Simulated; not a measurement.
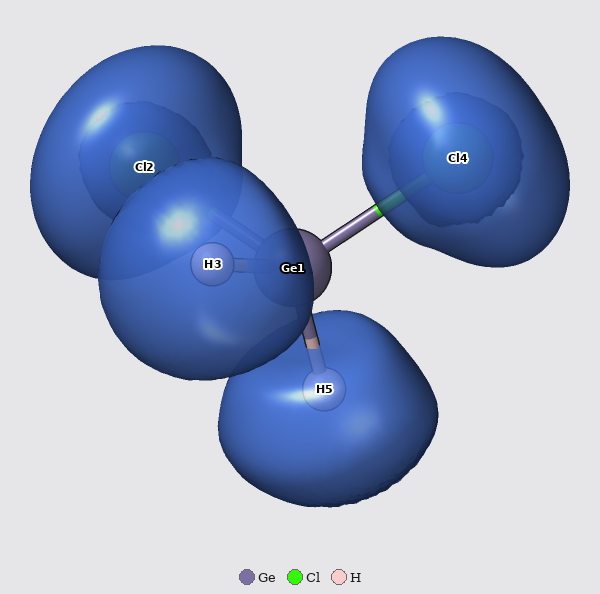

The picture shows: Cl₂GeH₂. Isosurface of the ELF at 0.75 (blue), seen at a tilt. Core shells and regions of very low density are left out.

Not at a stationary point (largest force 1.4 eV/Å).

These are results of an electronic-structure code, RKS BHLYP-D4/def2-SVP, not measurements.

Input

```
crystal:
  periodic: [false, false, false]
  atoms:
    - { symbol: Ge, position_ang: [0.0, 0.0, 0.0] }
    - { symbol: Cl, position_ang: [1.3501, 0.0, 2.0083] }
    - { symbol: H, position_ang: [1.741, 0.0, 0.178] }
    - { symbol: Cl, position_ang: [-1.0456, 1.8115, -0.7393] }
    - { symbol: H, position_ang: [-0.73, -1.2648, -0.5162] }
basis:
  gaussian: { orbitals: def2-SVP }
hamiltonian:
  xc: { name: BHLYP }
  dispersion: d4
relax:
  f_tol: 0.15
  max_steps: 25
  restrain:
    - { distance: [1, 2], at: 2.57, k: 30.0 }
    - { distance: [0, 1], at: 2.22, k: 30.0 }
    - { distance: [0, 2], at: 1.55, k: 30.0 }
output:
  orbitals: {}
```

Run with:

```sh
dft run input.yaml --threads 1 --pin off --max-ram 2048MiB --backend cpu --events-out ev --progress --plain --runs-dir out
```

The fields are those of the run's last geometry, not of the input's.

**What do the ELF domains correspond to?**

The surface consists of two regions around hydrogen nuclei, one region on Cl in which the atom's valence shell and bonds are merged and one region wrapped around Cl (its valence shell).

Values along some short contacts:
Ge–Cl (2.14 Å): the ELF peaks at about 0.85 in the valence shell of Cl, 0.9 Å from its nucleus, and is about 0.65 at the midpoint. Ge–H (1.52 Å): the ELF climbs to about 1 towards the hydrogen.

Time and hardware: the BHLYP-D4/def2-SVP relaxation behind this (5 atoms in its input) took 33 s (wall time) on one thread of Arm Neoverse N1, with a peak memory of 0.16 GiB. The host was shared with other jobs. The program was a development build.
